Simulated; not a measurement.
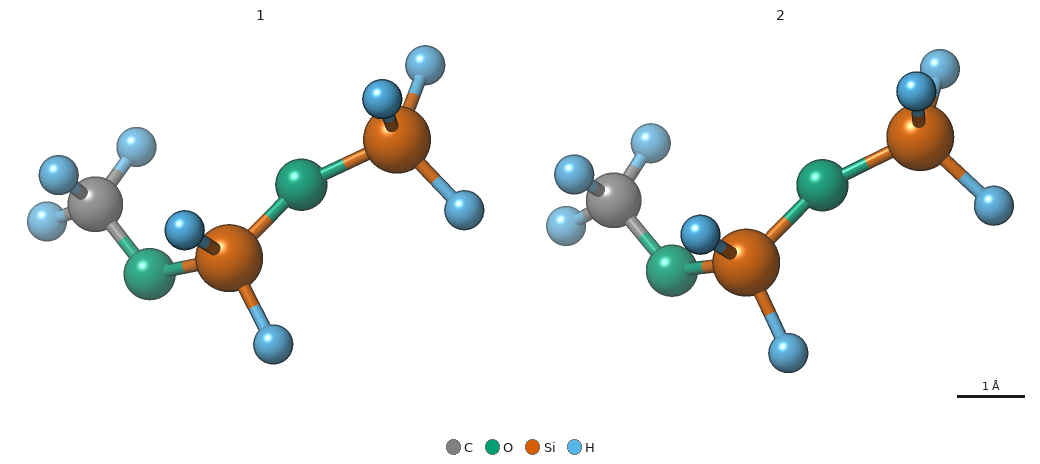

Two geometries of CH8O2Si2 (coarse preliminary run), drawn at one scale. One is the start of a relaxation, the other its converged end. Style: ball-and-stick. Shown at a tilt.

Method: RKS PBE-D4/def2-SVP. Settings: force threshold 0.03 eV/Å; at most 200 steps.

Which one is relaxed?

Structure 2 is the relaxed one. The start comes from a force field. After 4 accepted moves (5 points after the start) the energy has fallen by 32.1 kJ/mol. The largest force component goes from 2.2 to 0.024 eV/Å. The line search rejected the trial step at point 3 of the run, counted from 0. An H atom moves most after the best rigid fit: 0.24 Å. Largest moves by element: H 0.24 Å, Si 0.13 Å, O 0.13 Å, C 0.08 Å. Some distances before and after: O–Si 1.593 → 1.669 Å, C–O 1.366 → 1.417 Å, H–Si 1.462 → 1.506 Å, H–Si 1.535 → 1.501 Å. Bond angles that change, for instance: H–Si–H 106.2° → 112.5°, O–Si–O 114.6° → 109.7°, C–O–Si 119.0° → 123.6°. The run took of the order of 29 core-seconds on a shared host.
